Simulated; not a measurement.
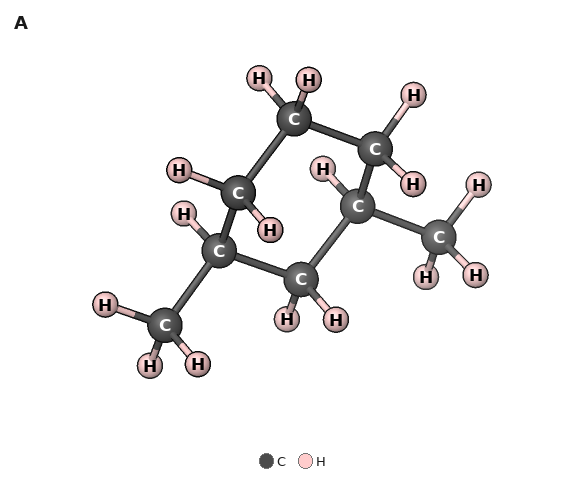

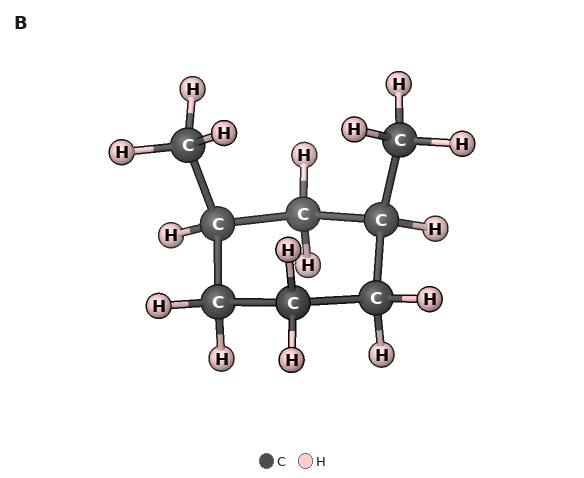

2 stationary structures of one formula. Geometries: PBE0-D4/def2-TZVP. Electronic energies: CCSD(T)/CBS (MP2 limit from def2-TZVPP and def2-QZVPP plus CCSD(T) − MP2), without zero-point energy. No frequency run is at hand to confirm each as a minimum.

> Which structure is the most stable?

A is lowest; B lies 5.2 kcal/mol above it.
